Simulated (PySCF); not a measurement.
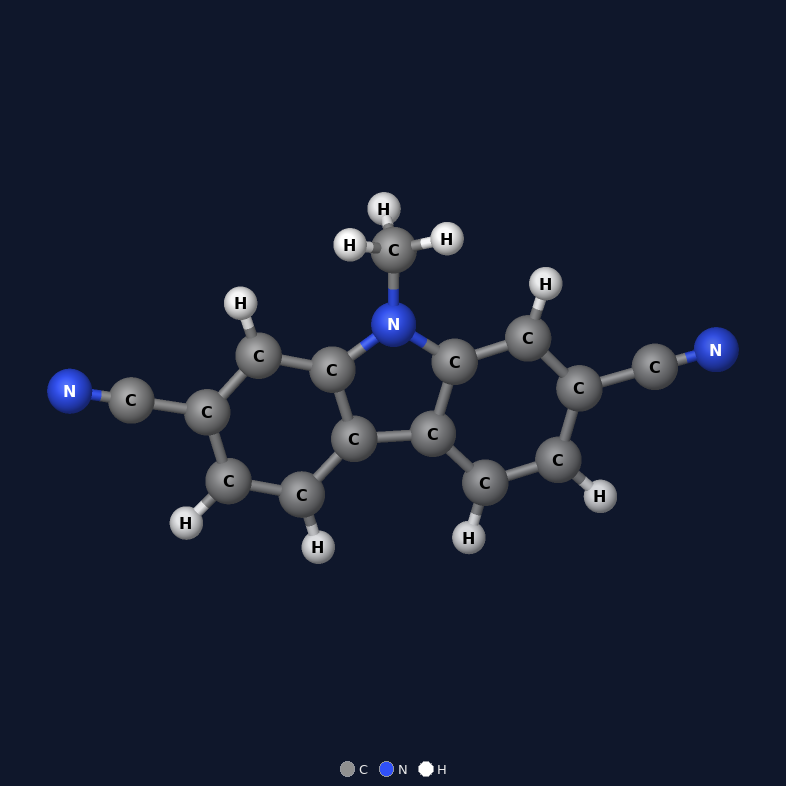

Computed geometry: GFN2-xTB optimisation. No frequency run is at hand to confirm it as a minimum. Properties computed with B3LYP/def2-SVP in dimethylsulfoxide (IEF-PCM) (PySCF 2.14.0). Excitations: vertical, Tamm–Dancoff approximation.

Computed properties:

The species is C15H9N3 (`Cn1c2cc(C#N)ccc2c2ccc(C#N)cc21`).
- dipole moment: 0.46 D
- HOMO energy (Kohn–Sham orbital): −6.11 eV
- LUMO energy (Kohn–Sham orbital): −2.14 eV
- HOMO–LUMO gap: 3.97 eV
- lowest vertical singlet excitation: 3.51 eV
- its oscillator strength: 0.083
- brightest of the 8 lowest singlets: 5.21 eV
- its oscillator strength: 1.74

The PySCF run behind this (27 atoms in its input) took 32 s of wall time on one thread of Arm Neoverse V1, with a peak memory of 0.7 GiB. The host was shared, so the time is rough.
